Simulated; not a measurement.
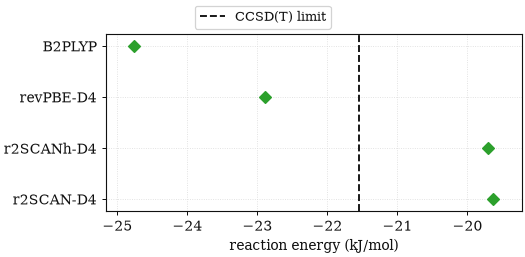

Electronic reaction energy of C₂H₈Ge ([CH3][GeH2][CH3]) + SiH₃ ([SiH3]) [doublet] → C₂H₇Ge ([CH3][GeH][CH3]) [doublet] + SiH₄ ([SiH4]) (SMILES in brackets) at several levels (functionals in def2-TZVPP unless a basis is named), isolated molecules at PBE0-D4 triple-zeta geometries, minima by their frequencies, no zero-point or thermal terms. The line is frozen-core CCSD(T) at the basis limit (MP2 extrapolated from triple and quadruple zeta, plus CCSD(T) less MP2 in a smaller set). B2PLYP holds a correlation term that converges slowly with the basis, so part of the distance to the limit is basis error. No dispersion term is added to B2PLYP.

### Which level comes closest to the line (CCSD(T) limit), and which misses most?

Closest revPBE-D4 (−22.9 kJ/mol), against −21.5 kJ/mol; farthest B2PLYP (−24.8 kJ/mol).

### What range do the values span, the line included?

From −24.8 kJ/mol (B2PLYP) to −19.6 kJ/mol (r2SCAN-D4).

Note: no scalar relativity up to krypton; outer-core shells are correlated without core-valence functions, which makes the correlated values less sure.
